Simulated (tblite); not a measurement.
## Run report: C$_{2}$H$_{9}$FN$_{2}$Si$_{2}$, geometry relaxation

The run: geometry relaxation of C$_{2}$H$_{9}$FN$_{2}$Si$_{2}$. Method and program: GFN2-xTB geometry optimisation, gas phase (tblite 0.8.0).

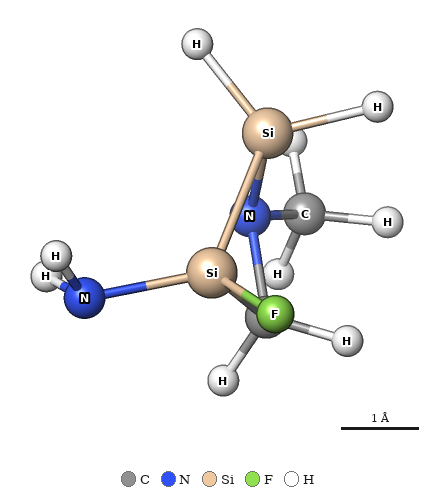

*The structure as given in the input (ball-and-stick view, seen at a tilt).*

Input file:
```
{"job": {"xc": "GFN2-xTB", "basis": "xTB", "kind": "relax"}, "charge": 0, "multiplicity": 1}
C     -2.199300    -0.453600     0.226500
N     -0.778200    -0.210400     0.336800
C     -0.104300    -0.501400    -0.967300
Si     1.562200     0.347000    -0.475100
N      2.714400    -0.724200     0.189500
F      2.196900     1.189100    -1.653600
Si    -0.041000     1.287200     0.764400
H     -2.671300     0.198700    -0.521000
H     -2.703200    -0.277000     1.187500
H     -2.407900    -1.495100    -0.041200
H     -0.567400    -0.010500    -1.846800
H      0.005100    -1.566800    -1.191400
H      2.257800    -1.309900     0.888600
H      3.441400    -0.199100     0.664800
H      0.132400     1.350200     2.244600
H     -0.845400     2.384900     0.182400
```

The first line tells a small driver script what to run in tblite; the rest is the geometry in Å.

Hardware: 1 CPU thread, shared host.

Run as:
```bash
OMP_NUM_THREADS=1 python <driver script> task.json out
```

Log:
```
step      E/eV     max force
  0    -624.50038    1.985
  1    -624.62656    0.769
  2    -624.68034    0.464
  3    -624.72073    0.551
  4    -624.76674    0.481
  5    -624.79755    0.484
  6    -624.82348    0.433
  7    -624.84804    0.408
  8    -624.86880    0.435
  9    -624.89012    0.422
 10    -624.91231    0.551
 11    -624.93132    0.523
 12    -624.94857    0.366
 13    -624.96381    0.367
 14    -624.97492    0.264
 15    -624.98407    0.250
 16    -624.99232    0.255
 17    -624.99958    0.213
 18    -625.00549    0.187
 19    -625.00972    0.134
 20    -625.01283    0.129
 21    -625.01598    0.133
 22    -625.01967    0.181
 23    -625.02391    0.177
 24    -625.02806    0.136
 25    -625.03128    0.123
 26    -625.03365    0.110
 27    -625.03558    0.102
 28    -625.03744    0.101
 29    -625.03960    0.099
 30    -625.04170    0.111
 31    -625.04319    0.086
 32    -625.04418    0.079
 33    -625.04516    0.076
 34    -625.04646    0.094
 35    -625.04801    0.120
 36    -625.04944    0.098
 37    -625.05063    0.074
 38    -625.05183    0.088
 39    -625.05349    0.114
 40    -625.05557    0.138
 41    -625.05806    0.145
 42    -625.06051    0.125
 43    -625.06271    0.118
 44    -625.06497    0.134
 45    -625.06761    0.136
 46    -625.07005    0.124
 47    -625.07166    0.081
 48    -625.07248    0.068
 49    -625.07288    0.121
 50    -625.07348    0.059
 51    -625.07422    0.070
 52    -625.07482    0.082
 53    -625.07530    0.055
 54    -625.07567    0.043
 55    -625.07612    0.038
 56    -625.07649    0.038
 57    -625.07677    0.042
 58    -625.07703    0.045
 59    -625.07730    0.043
 60    -625.07765    0.038
 61    -625.07808    0.062
 62    -625.07853    0.067
 63    -625.07892    0.055
 64    -625.07928    0.055
 65    -625.07964    0.052
 66    -625.08000    0.049
 67    -625.08031    0.044
 68    -625.08058    0.038
 69    -625.08088    0.050
 70    -625.08127    0.063
 71    -625.08171    0.052
 72    -625.08208    0.043
 73    -625.08236    0.047
 74    -625.08261    0.046
 75    -625.08292    0.052
 76    -625.08321    0.046
 77    -625.08343    0.031
 78    -625.08357    0.029
 79    -625.08363    0.020
 80    -625.08367    0.013
 81    -625.08370    0.016
 82    -625.08374    0.020
 83    -625.08378    0.019
 84    -625.08384    0.020
 85    -625.08390    0.020
 86    -625.08398    0.019
 87    -625.08407    0.023
 88    -625.08416    0.024
 89    -625.08426    0.023
 90    -625.08434    0.021
 91    -625.08441    0.019
 92    -625.08446    0.017
 93    -625.08449    0.010
 94    -625.08451    0.010
 95    -625.08452    0.008
 96    -625.08453    0.008
 97    -625.08454    0.006
 98    -625.08455    0.006
 99    -625.08455    0.005
100    -625.08456    0.004
101    -625.08456    0.004
102    -625.08456    0.004
103    -625.08456    0.004
104    -625.08457    0.003
105    -625.08457    0.004
106    -625.08457    0.004
107    -625.08457    0.005
108    -625.08458    0.005
109    -625.08458    0.005
110    -625.08458    0.005
111    -625.08459    0.005
112    -625.08459    0.005
113    -625.08459    0.005
114    -625.08460    0.006
115    -625.08460    0.006
116    -625.08461    0.006
117    -625.08461    0.006
118    -625.08461    0.005
119    -625.08461    0.003
120    -625.08462    0.004
121    -625.08462    0.004
122    -625.08462    0.004
123    -625.08462    0.003
124    -625.08463    0.004
125    -625.08463    0.005
126    -625.08463    0.006
127    -625.08463    0.005
128    -625.08463    0.004
129    -625.08464    0.003
```

Trajectory as extended XYZ (Å, eV, eV/Å), 7 of the 12 frames kept, from step=0 to step=129:
```
16
Properties=species:S:1:pos:R:3:forces:R:3 step=0 energy=-624.50038
C    -2.1993   -0.4536    0.2265   -0.2760  -0.0320   0.6080
N    -0.7782   -0.2104    0.3368   -0.6120  -0.7060  -1.7510
C    -0.1043   -0.5014   -0.9673    0.9950  -0.2210   0.1590
Si    1.5622    0.3470   -0.4751   -1.0240  -0.1220  -0.1740
N     2.7144   -0.7242    0.1895    0.2040  -0.1540   0.6690
F     2.1969    1.1891   -1.6536    0.7080   0.4760  -0.9140
Si   -0.0410    1.2872    0.7644   -0.4100   1.1320   1.3560
H    -2.6713    0.1987   -0.5210    0.0390  -0.0780   0.0050
H    -2.7032   -0.2770    1.1875    0.2530   0.0890  -0.1500
H    -2.4079   -1.4951   -0.0412    0.2080   0.0780  -0.0850
H    -0.5674   -0.0105   -1.8468   -0.0120  -0.2300   0.5120
H     0.0051   -1.5668   -1.1914   -0.5280  -0.0050   0.1970
H     2.2578   -1.3099    0.8886    0.3600  -0.0600  -0.2530
H     3.4414   -0.1991    0.6648    0.1920  -0.3340  -0.1090
H     0.1324    1.3502    2.2446   -0.2890   0.0630  -0.3540
H    -0.8454    2.3849    0.1824    0.1920   0.1040   0.2840
16
Properties=species:S:1:pos:R:3:forces:R:3 step=23 energy=-625.02391
C    -2.2550   -0.4335    0.1807   -0.0840  -0.0320   0.0100
N    -0.9020    0.0200    0.0988   -0.0340   0.0160  -0.0060
C    -0.0483   -0.5119   -0.9586   -0.0450  -0.0480  -0.0340
Si    1.5367    0.4159   -0.4379   -0.0340   0.0900   0.1490
N     2.7193   -0.6881    0.1584    0.0440   0.0030   0.0050
F     2.3344    1.0997   -1.6758   -0.0310   0.0760   0.0220
Si   -0.1560    1.3940    0.8214    0.1320   0.0690   0.0540
H    -2.9224    0.0518   -0.5431    0.0460   0.0400  -0.0690
H    -2.6366   -0.2282    1.1803   -0.0290   0.0060   0.0080
H    -2.3001   -1.5100    0.0019   -0.0010  -0.0660   0.0270
H    -0.4268   -0.2485   -1.9491   -0.0270   0.0250  -0.1050
H    -0.0092   -1.6005   -0.9144   -0.0370  -0.1230   0.0510
H     2.4322   -1.4141    0.7936   -0.0450   0.0100   0.0000
H     3.6064   -0.3138    0.4519    0.0720   0.0010  -0.0450
H    -0.2454    1.2587    2.2895    0.0100   0.0200  -0.0630
H    -0.7348    2.7174    0.4912    0.0640  -0.0870  -0.0040
16
Properties=species:S:1:pos:R:3:forces:R:3 step=46 energy=-625.07005
C    -2.3106   -0.4040    0.1146   -0.0200   0.0300   0.0350
N    -0.9458    0.0192    0.1327    0.0290  -0.0290  -0.0610
C    -0.0609   -0.5637   -0.8726    0.0750  -0.0110  -0.0180
Si    1.5187    0.3821   -0.3252    0.0500  -0.0030  -0.0090
N     2.7901   -0.7116    0.0716    0.0030   0.0440  -0.0010
F     2.2353    1.2595   -1.4914   -0.0360  -0.0310  -0.0180
Si   -0.1763    1.3613    0.8978    0.0900  -0.0550  -0.0540
H    -2.8415   -0.0389   -0.7747   -0.0230  -0.0370   0.0000
H    -2.8077   -0.0201    1.0013   -0.0980   0.0290   0.0350
H    -2.3690   -1.4982    0.1264   -0.0120   0.0250  -0.0220
H    -0.4122   -0.3490   -1.8887    0.0210   0.0300   0.0200
H    -0.0318   -1.6538   -0.7732   -0.0200   0.0190   0.0290
H     2.6486   -1.4024    0.7895    0.0130   0.0250  -0.0180
H     3.7316   -0.3541    0.0972   -0.0070  -0.0210   0.0190
H    -0.3339    1.2726    2.3516   -0.0190  -0.0570   0.1080
H    -0.6424    2.7101    0.5316   -0.0460   0.0420  -0.0460
16
Properties=species:S:1:pos:R:3:forces:R:3 step=70 energy=-625.08127
C    -2.3371   -0.3603    0.0804   -0.0270   0.0180   0.0030
N    -0.9606    0.0290    0.1206   -0.0390  -0.0270   0.0150
C    -0.0548   -0.5964   -0.8396   -0.0010   0.0120  -0.0010
Si    1.5192    0.3559   -0.2979    0.0080   0.0270  -0.0100
N     2.8436   -0.6845    0.0567   -0.0070  -0.0100  -0.0190
F     2.1360    1.2364   -1.5168    0.0310  -0.0060   0.0050
Si   -0.1715    1.3253    0.9413    0.0140  -0.0590  -0.0170
H    -2.8131   -0.0793   -0.8691    0.0130  -0.0140   0.0070
H    -2.8728    0.1294    0.8918   -0.0020  -0.0090  -0.0080
H    -2.4372   -1.4463    0.1993    0.0140   0.0310  -0.0080
H    -0.3694   -0.3945   -1.8693   -0.0180  -0.0090  -0.0110
H    -0.0484   -1.6838   -0.7149   -0.0090   0.0140   0.0260
H     2.7652   -1.3756    0.7821   -0.0200  -0.0060   0.0190
H     3.7752   -0.3071    0.0241    0.0380   0.0330  -0.0010
H    -0.3369    1.1800    2.3972    0.0130  -0.0080   0.0010
H    -0.6450    2.6806    0.6027   -0.0080   0.0130  -0.0010
16
Properties=species:S:1:pos:R:3:forces:R:3 step=82 energy=-625.08374
C    -2.3480   -0.3449    0.0684   -0.0050  -0.0010  -0.0040
N    -0.9679    0.0301    0.1134    0.0030  -0.0050   0.0020
C    -0.0627   -0.6092   -0.8389   -0.0020   0.0010   0.0000
Si    1.5165    0.3505   -0.3149    0.0050  -0.0080   0.0020
N     2.8553   -0.6687    0.0525    0.0080   0.0030   0.0110
F     2.1388    1.2220   -1.5371   -0.0010   0.0040  -0.0050
Si   -0.1606    1.3043    0.9489   -0.0100   0.0100  -0.0020
H    -2.8064   -0.0850   -0.8948   -0.0010  -0.0020  -0.0040
H    -2.8892    0.1711    0.8590    0.0040   0.0020  -0.0020
H    -2.4621   -1.4257    0.2139    0.0080   0.0030  -0.0020
H    -0.3848   -0.4281   -1.8705    0.0020  -0.0040   0.0000
H    -0.0552   -1.6940   -0.6921    0.0060   0.0070   0.0060
H     2.7794   -1.3498    0.7888   -0.0070   0.0050  -0.0050
H     3.7759   -0.2598    0.0419   -0.0140  -0.0120  -0.0070
H    -0.2941    1.1307    2.4057    0.0100   0.0000   0.0020
H    -0.6425    2.6653    0.6443   -0.0070  -0.0040   0.0080
16
Properties=species:S:1:pos:R:3:forces:R:3 step=105 energy=-625.08457
C    -2.3507   -0.3359    0.0547   -0.0010   0.0010   0.0000
N    -0.9719    0.0433    0.1027   -0.0010   0.0010   0.0000
C    -0.0601   -0.6126   -0.8315   -0.0020   0.0010   0.0000
Si    1.5149    0.3573   -0.3170   -0.0010   0.0010  -0.0010
N     2.8504   -0.6654    0.0507   -0.0010   0.0000   0.0010
F     2.1338    1.2238   -1.5445    0.0000   0.0010   0.0000
Si   -0.1611    1.3032    0.9554    0.0020   0.0010   0.0000
H    -2.8000   -0.0978   -0.9183    0.0000  -0.0030  -0.0010
H    -2.9001    0.1961    0.8288    0.0010  -0.0020   0.0000
H    -2.4634   -1.4139    0.2218   -0.0010   0.0020   0.0030
H    -0.3807   -0.4576   -1.8675    0.0000   0.0000  -0.0020
H    -0.0463   -1.6936   -0.6591    0.0000   0.0000  -0.0020
H     2.7763   -1.3357    0.7966    0.0010  -0.0020   0.0010
H     3.7756   -0.2696    0.0181    0.0010  -0.0010   0.0010
H    -0.2529    1.1080    2.4139    0.0000   0.0000   0.0000
H    -0.6714    2.6595    0.6837   -0.0010  -0.0010   0.0000
16
Properties=species:S:1:pos:R:3:forces:R:3 step=129 energy=-625.08464
C    -2.3507   -0.3363    0.0552    0.0010   0.0000   0.0000
N    -0.9731    0.0479    0.0965    0.0000   0.0010   0.0010
C    -0.0608   -0.6094   -0.8362    0.0000   0.0010   0.0000
Si    1.5149    0.3580   -0.3182   -0.0010   0.0000  -0.0020
N     2.8488   -0.6659    0.0527   -0.0020   0.0000  -0.0010
F     2.1373    1.2246   -1.5439    0.0010   0.0000   0.0000
Si   -0.1605    1.3020    0.9557    0.0030  -0.0010   0.0010
H    -2.7998   -0.1175   -0.9223    0.0000   0.0000  -0.0010
H    -2.9014    0.2085    0.8193   -0.0010   0.0000  -0.0010
H    -2.4618   -1.4111    0.2427    0.0020  -0.0010   0.0000
H    -0.3799   -0.4538   -1.8726   -0.0010  -0.0010   0.0000
H    -0.0480   -1.6905   -0.6643    0.0000   0.0000   0.0000
H     2.7739   -1.3344    0.8001    0.0000   0.0000  -0.0010
H     3.7747   -0.2719    0.0186    0.0000   0.0000   0.0010
H    -0.2458    1.1008    2.4139   -0.0020   0.0000   0.0010
H    -0.6754    2.6577    0.6913    0.0000   0.0010   0.0000
```

Results in brief:

| quantity | value |
| --- | --- |
| outcome | converged |
| total energy | −625.0846 eV |
| wall time | 0.72 s |
| peak memory | 0.18 GiB |

Hardware: one thread of Arm Neoverse V2. The machine was shared with other jobs.
